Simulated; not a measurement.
**BeP: a trial structure relaxed**

Aim: relax BeP from this start, CoSn type (P6/mmm, No. 191), and see where it ends.

Method: DFT PBE, scalar-relativistic, plane waves, PAW.

1 further run of the same task is left out (it didn't finish).

## (1) The system as given

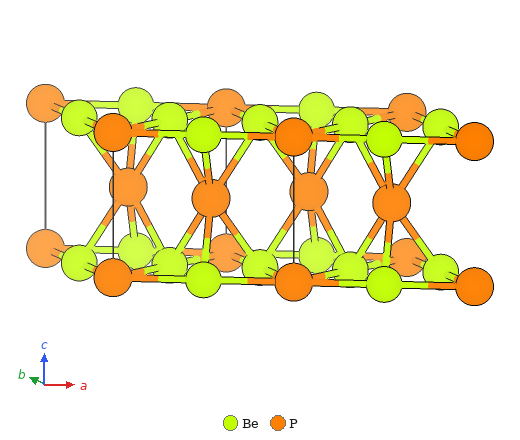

Start, viewed slightly off an axis; beryllium green, phosphorus orange. 2×1×1 cells are drawn. Atoms on the faces are drawn again on the opposite ones.

Structure file:

```
Be P
1.0
     4.66740    0.00000    0.00000
    -2.33370    4.04209    0.00000
     0.00000    0.00000    3.76574
Be P
3 3
Direct
  0.50000 0.00000 0.00000
  0.50000 0.50000 0.00000
  0.00000 0.50000 0.00000
  0.00000 0.00000 0.00000
  0.33333 0.66667 0.50000
  0.66667 0.33333 0.50000
```

This is candidate A: CoSn type (P6/mmm, No. 191).

## (2) Probe: one point at the start (candidate A)

Input file input.yaml:

```yaml
crystal:
  lattice:
    - [4.6674014424, 0.0, 0.0]
    - [-2.3337007212, 4.0420882188, 0.0]
    - [0.0, 0.0, 3.7657443456]
  atoms:
    - { symbol: Be, position: [0.5, 0.0, 0.0] }
    - { symbol: Be, position: [0.5, 0.5, 0.0] }
    - { symbol: Be, position: [0.0, 0.5, 0.0] }
    - { symbol: P, position: [0.0, 0.0, 0.0] }
    - { symbol: P, position: [0.3333333333, 0.6666666667, 0.5] }
    - { symbol: P, position: [0.6666666667, 0.3333333333, 0.5] }
basis:
  ecutwfc: 420
kpoints:
  mp_grid: { grid: [6, 6, 6] }
hamiltonian:
  xc: pbe
scf:
  occupations: { method: gaussian, width: 0.1 }
  lower_state_search: "off"
output:
  forces: true
  stress: true
  eigenvalues: true
```

Command:

```console
$ dft run input.yaml --threads 1 --pin off --max-ram 2560MiB --backend cpu --events-out ev --progress --plain --runs-dir out
```

Standard output (excerpt; [...] marks lines left out):

```text
Warning: RAYON_NUM_THREADS=1 ignored (pool sized by the plan → 1); use --threads N
[...]
Pseudopotentials: kind: paw
Pseudopotential: Be, paw, valence charge 2, recommended cutoff 420 eV (normal), Be.paw
Pseudopotential: P, paw, valence charge 5, recommended cutoff 420 eV (normal), P.paw
Functional definition: PBE
[...]
Crystal: 6 atoms, lattice volume = 71.045 Å³
Basis set: ecut = 420 eV, 1387 PW (Γ), exchange–correlation on 64×64×54 points (8 copies of the dense FFT grid, shifted against one another)
Bands: 17, of which v1, the nominal top of the filled ones, is band 11 counted from 1 (10 counted from 0)
Symmetry: 24 space group operations
Space group: P6/mmm (ITA 191), of the structure as read, at distance tolerance 4.1e-5 Å
[...]
--- Forces (eV/Å), atoms counted from 1 ---
  atom   1  Be    -0.00000000     0.00000000     0.00000000
  atom   2  Be    -0.00000000    -0.00000000     0.00000000
  atom   3  Be     0.00000000     0.00000000     0.00000000
  atom   4  P      0.00000000    -0.00000000     0.00000000
  atom   5  P     -0.00000000     0.00000000     0.00000000
  atom   6  P      0.00000000    -0.00000000     0.00000000
[...]
--- Stress (GPa, compression-positive) ---
        1.414170      -0.000000       0.000000
       -0.000000       1.414170       0.000000
        0.000000       0.000000       2.478500
  P = ⅓ Tr σ = 1.7689 GPa (17.689 kbar)
--- Band table (eV; the first three rows and the last of 28) ---
  k-point 0: bands = ["-5.4937", "-0.2884", "0.3239", "3.2713", "3.6325", "3.6325", "3.8492", "3.8492", "8.3972", "8.8050", "10.4019", "10.7139", "11.6889", "11.6889", "11.8958", "11.8958", "14.7818"]
[...]
```

Run time: 2.2 s. Hardware: 1 thread of Arm Neoverse V2, shared host; peak memory 0.31 GiB.

The probe gives pressure 1.8 GPa, largest force 0.00 eV/Å, gap on this mesh none (metal). By this gap the next run takes a mesh of 12×12×10.

[end of part 1 of 4]
